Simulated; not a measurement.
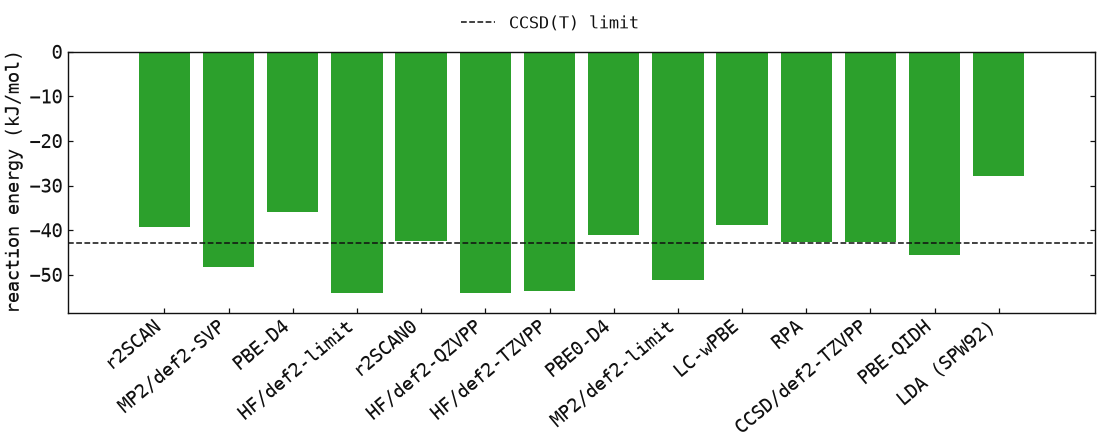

Electronic reaction energy of AlBGeH₆ ([AlH2][BH][GeH3]) + CH₅AlS ([CH3][AlH][SH]) → CH₇AlGeS ([CH3][AlH][S][GeH3]) + AlBH₄ ([BH2][AlH2]) (SMILES in brackets) at several levels (functionals in def2-TZVPP unless a basis is named), isolated molecules at PBE0-D4 triple-zeta geometries, minima by their frequencies, no zero-point or thermal terms. The line is frozen-core CCSD(T) at the basis limit (MP2 extrapolated from triple and quadruple zeta, plus CCSD(T) less MP2 in a smaller set). RPA and PBE-QIDH hold a correlation term that converges slowly with the basis, so part of the distance to the limit is basis error. No dispersion term is added to r2SCAN, r2SCAN0, LC-wPBE and PBE-QIDH. The distance of MP2/def2-SVP and CCSD/def2-TZVPP to the limit includes basis error.

> What range do the values span, the line included?

From −54.2 kJ/mol (HF/def2-limit) to −27.9 kJ/mol (LDA (SPW92)).

> Which level comes closest to the line (CCSD(T) limit), and which misses most?

Closest RPA (−42.7 kJ/mol) and CCSD/def2-TZVPP (−42.7 kJ/mol), against −42.9 kJ/mol; farthest LDA (SPW92) (−27.9 kJ/mol).

Note: no scalar relativity up to krypton; outer-core shells are correlated without core-valence functions, which makes the correlated values less sure; one conformer of each flexible molecule.
